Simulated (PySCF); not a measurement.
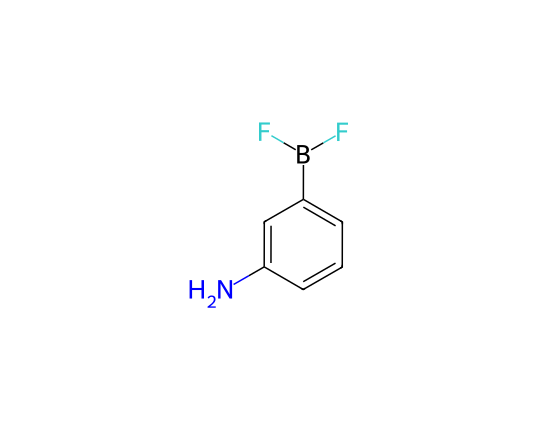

Simulated data, not a measurement (program: PySCF).

Skeletal drawing of a molecule.

Question: Give its SMILES.

Answer: Nc1cccc(B(F)F)c1

Question: Give the formula, hydrogens included.

Answer: C6H6BF2N.

Question: An optimisation with PBE0-D3(BJ)/def2-SVP gave a structure of which point group?

Answer: C1. Other conformers may differ.

Timing: the PBE0-D3(BJ)/def2-SVP geometry optimisation behind this (16 atoms in its input) took 6.2 min of wall time on one thread of Arm Neoverse N1, with a peak memory of 0.7 GiB. The host was shared with other jobs.
